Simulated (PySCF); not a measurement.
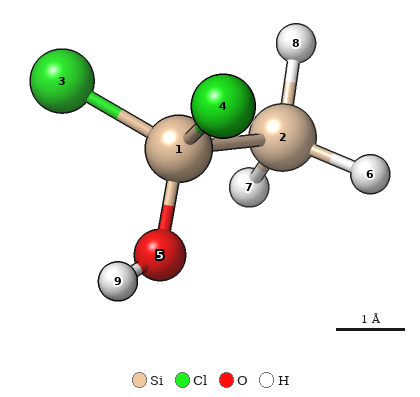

*The input geometry (ball-and-stick view, seen at a tilt; atoms are numbered from 1 in the order of the input).*

Bond lengths as drawn: Cl–Si 2.02 to 2.07 Å, H–O 0.95 Å, H–Si 1.46 Å, O–Si 1.60 Å and Si–Si 2.33 Å.

## Geometry relaxation of Si₂H₄Cl₂O

Si₂H₄Cl₂O, computed with PBE0-D3(BJ)/def2-SVP geometry optimisation, gas phase (PySCF 2.14.0).

### The program's output
```
step   0  E = -1576.00674802  max force = 0.030771
step   1  E = -1576.01159363  max force = 0.006777
step   2  E = -1576.01189237  max force = 0.003486
step   3  E = -1576.01199309  max force = 0.000515
step   4  E = -1576.01201548  max force = 0.000580
step   5  E = -1576.01206051  max force = 0.001514
step   6  E = -1576.01208332  max force = 0.001290
step   7  E = -1576.01210316  max force = 0.000611
step   8  E = -1576.01211572  max force = 0.000337
optimisation converged
```

### Trajectory as extended XYZ (Å, eV, eV/Å), 9 frames, from step=0 to step=8
```
9
Properties=species:S:1:pos:R:3:forces:R:3 step=0 energy=-42885.32799
Si    0.7928    0.3111    0.0850   -0.6618   0.9874  -0.4718
Si   -1.5014   -0.0797    0.0059    0.3203   0.3697   0.0036
Cl    1.5015    0.8246    1.9056    0.1845   0.2427   0.9748
Cl    1.5080    1.7763   -1.1888   -0.1777   0.1328  -0.0877
O     1.4082   -1.0926   -0.3742    0.2536  -1.5823  -0.4558
H    -1.9641   -0.2053   -1.3766   -0.0530  -0.0691  -0.5922
H    -1.8081   -1.3132    0.7238   -0.0216  -0.5627   0.3543
H    -2.2387    1.0193    0.6256   -0.2698   0.5017   0.2976
H     2.3461   -1.2637   -0.4148    0.4255  -0.0202  -0.0228
9
Properties=species:S:1:pos:R:3:forces:R:3 step=1 energy=-42885.45985
Si    0.8014    0.2221    0.0390   -0.0799   0.0982   0.3485
Si   -1.5196   -0.0126    0.0270    0.0915  -0.1125  -0.0511
Cl    1.4546    0.7515    1.9464   -0.0527  -0.0720  -0.2340
Cl    1.3771    1.7414   -1.2300    0.0688   0.0866  -0.0624
O     1.4867   -1.2023   -0.4155   -0.0315  -0.0526  -0.0269
H    -1.9686   -0.1357   -1.3916   -0.0274  -0.0238   0.0108
H    -1.8410   -1.2568    0.7853   -0.0581  -0.0086   0.0019
H    -2.1928    1.1549    0.6661    0.0910   0.0370   0.0041
H     2.4462   -1.2854   -0.4366   -0.0017   0.0476   0.0091
9
Properties=species:S:1:pos:R:3:forces:R:3 step=2 energy=-42885.46797
Si    0.7960    0.2243    0.0419   -0.0104   0.0721   0.1792
Si   -1.5170   -0.0246    0.0238    0.0156  -0.0669  -0.0310
Cl    1.4518    0.7440    1.9425   -0.0330  -0.0293  -0.1127
Cl    1.3828    1.7476   -1.2246    0.0185   0.0340  -0.0132
O     1.4832   -1.1976   -0.4170   -0.0041  -0.0662  -0.0359
H    -1.9774   -0.1493   -1.3910   -0.0124  -0.0139   0.0105
H    -1.8608   -1.2593    0.7900   -0.0206   0.0143  -0.0014
H    -2.1580    1.1613    0.6607    0.0337   0.0307   0.0032
H     2.4435   -1.2694   -0.4363    0.0128   0.0253   0.0013
9
Properties=species:S:1:pos:R:3:forces:R:3 step=3 energy=-42885.47072
Si    0.7932    0.2214    0.0457    0.0132   0.0073   0.0088
Si   -1.5166   -0.0348    0.0210   -0.0132   0.0047  -0.0071
Cl    1.4460    0.7343    1.9409   -0.0049  -0.0028   0.0070
Cl    1.3828    1.7544   -1.2125   -0.0124  -0.0004   0.0102
O     1.4866   -1.1962   -0.4230    0.0132  -0.0265  -0.0189
H    -1.9872   -0.1666   -1.3893    0.0001  -0.0056   0.0019
H    -1.8820   -1.2546    0.7999    0.0000   0.0093   0.0097
H    -2.1271    1.1725    0.6500   -0.0023   0.0064  -0.0071
H     2.4483   -1.2532   -0.4425    0.0062   0.0075  -0.0044
9
Properties=species:S:1:pos:R:3:forces:R:3 step=4 energy=-42885.47132
Si    0.7932    0.2174    0.0475    0.0067  -0.0155  -0.0298
Si   -1.5171   -0.0369    0.0204   -0.0081   0.0153   0.0009
Cl    1.4427    0.7262    1.9434    0.0034  -0.0021   0.0292
Cl    1.3788    1.7575   -1.2044   -0.0125  -0.0031   0.0099
O     1.4915   -1.1966   -0.4283    0.0096   0.0003  -0.0054
H    -1.9895   -0.1761   -1.3884    0.0034  -0.0052  -0.0006
H    -1.8901   -1.2480    0.8089    0.0022   0.0066   0.0101
H    -2.1192    1.1795    0.6407   -0.0066   0.0012  -0.0089
H     2.4537   -1.2461   -0.4497    0.0019   0.0024  -0.0054
9
Properties=species:S:1:pos:R:3:forces:R:3 step=5 energy=-42885.47255
Si    0.7936    0.2051    0.0524   -0.0096  -0.0485  -0.0778
Si   -1.5185   -0.0404    0.0199    0.0054   0.0218   0.0151
Cl    1.4339    0.6957    1.9546    0.0163  -0.0051   0.0494
Cl    1.3642    1.7682   -1.1780   -0.0033  -0.0013   0.0054
O     1.5065   -1.1958   -0.4461   -0.0034   0.0539   0.0233
H    -1.9911   -0.2077   -1.3854    0.0077  -0.0065  -0.0051
H    -1.9106   -1.2240    0.8400    0.0037   0.0008   0.0064
H    -2.1036    1.2006    0.6078   -0.0092  -0.0058  -0.0100
H     2.4697   -1.2247   -0.4750   -0.0075  -0.0093  -0.0066
9
Properties=species:S:1:pos:R:3:forces:R:3 step=6 energy=-42885.47317
Si    0.7935    0.1978    0.0558   -0.0111  -0.0404  -0.0664
Si   -1.5191   -0.0414    0.0203    0.0079   0.0141   0.0150
Cl    1.4297    0.6686    1.9651    0.0156  -0.0062   0.0359
Cl    1.3546    1.7781   -1.1569    0.0043   0.0015   0.0044
O     1.5149   -1.1926   -0.4598   -0.0104   0.0588   0.0270
H    -1.9875   -0.2341   -1.3832    0.0069  -0.0071  -0.0046
H    -1.9216   -1.2044    0.8642    0.0031  -0.0018   0.0022
H    -2.0986    1.2153    0.5800   -0.0069  -0.0057  -0.0080
H     2.4782   -1.2104   -0.4953   -0.0093  -0.0132  -0.0056
9
Properties=species:S:1:pos:R:3:forces:R:3 step=7 energy=-42885.47371
Si    0.7930    0.1940    0.0594   -0.0034  -0.0089  -0.0203
Si   -1.5193   -0.0410    0.0209    0.0046   0.0001   0.0074
Cl    1.4285    0.6380    1.9773    0.0067  -0.0043   0.0049
Cl    1.3492    1.7913   -1.1329    0.0091   0.0038   0.0051
O     1.5187   -1.1862   -0.4739   -0.0128   0.0314   0.0128
H    -1.9792   -0.2642   -1.3810    0.0032  -0.0058  -0.0018
H    -1.9283   -1.1841    0.8887    0.0019  -0.0027  -0.0016
H    -2.1002    1.2285    0.5486   -0.0029  -0.0024  -0.0041
H     2.4817   -1.1993   -0.5171   -0.0064  -0.0111  -0.0024
9
Properties=species:S:1:pos:R:3:forces:R:3 step=8 energy=-42885.47405
Si    0.7927    0.1961    0.0618    0.0042   0.0161   0.0173
Si   -1.5190   -0.0399    0.0211    0.0008  -0.0074  -0.0005
Cl    1.4307    0.6214    1.9846   -0.0017  -0.0014  -0.0154
Cl    1.3522    1.8015   -1.1178    0.0075   0.0032   0.0059
O     1.5152   -1.1806   -0.4812   -0.0096  -0.0009  -0.0051
H    -1.9713   -0.2820   -1.3804    0.0001  -0.0030   0.0004
H    -1.9273   -1.1746    0.9002    0.0011  -0.0017  -0.0021
H    -2.1069    1.2334    0.5307   -0.0009   0.0004  -0.0012
H     2.4777   -1.1984   -0.5288   -0.0015  -0.0053   0.0007
```

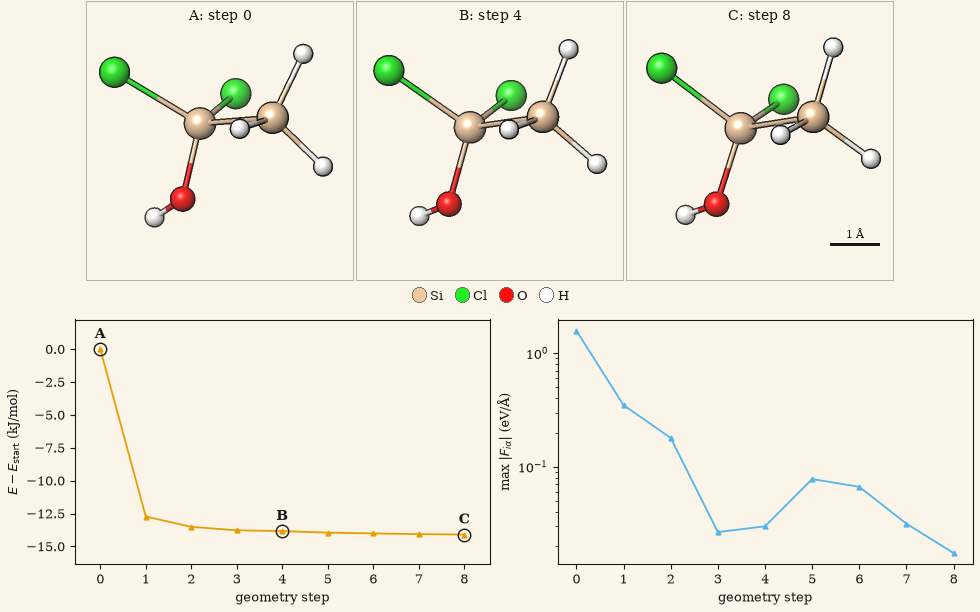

*Frames of the relaxation (ball-and-stick view, seen at a tilt) above the curves, on which the letters mark them (steps are counted from 0).*

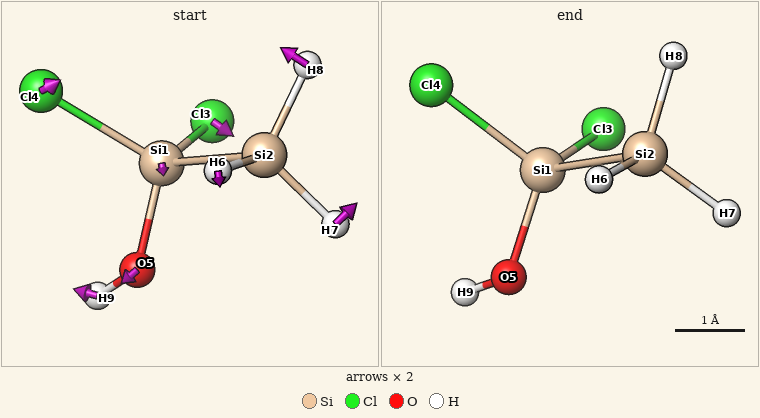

*Before (left) and after (right) the relaxation, at one scale (ball-and-stick view, seen at a tilt). The pink arrows give the displacements, magnified 2 times.*

The atom that moves furthest after the best rigid fit is H8 (0.25 Å). By element the largest moves are H 0.25 Å, Cl 0.20 Å, O 0.17 Å, Si 0.10 Å. Distances before and after: Si1–Cl3 2.020 → 2.070 Å, Si1–O5 1.600 → 1.647 Å, Si2–H6 1.463 → 1.492 Å, O5–H9 0.954 → 0.964 Å. Among the angles that change: Si2–Si1–O5 102.8° → 110.2°, Si2–Si1–Cl4 116.0° → 109.7°, Si1–O5–H9 123.2° → 118.0°. Over 8 geometry steps the energy falls by 14.1 kJ/mol. The largest force component goes from 1.6 to 0.017 eV/Å. (Atoms are counted from 1 in the order of the input.)

The run was set up as follows.

### The input
```
{"job": {"xc": "PBE0", "basis": "def2-SVP", "d3": "d3bj", "grid": 2, "kind": "geom", "shake": 0.01}, "charge": 0, "multiplicity": 1}
Si     0.792798     0.311147     0.085008
Si    -1.501379    -0.079744     0.005934
Cl     1.501456     0.824627     1.905572
Cl     1.508048     1.776296    -1.188761
O      1.408166    -1.092569    -0.374178
H     -1.964138    -0.205339    -1.376648
H     -1.808075    -1.313221     0.723750
H     -2.238713     1.019331     0.625584
H      2.346086    -1.263675    -0.414810
```

The first line tells a small driver script what to run in PySCF; the rest is the geometry in Å.

Launched with:
```bash
OMP_NUM_THREADS=1 python <driver script> task.json out
```

### Key numbers

| quantity | value |
| --- | --- |
| outcome | converged |
| total energy | −1576.012116 hartree |
| dipole moment | 0.99 D |
| point group | Cs |
| hardware | 1 CPU thread, shared host |
| wall time | 97 s |
| peak memory | 0.54 GiB |

Hardware: one thread of AMD EPYC 7571. The machine was shared with other jobs.
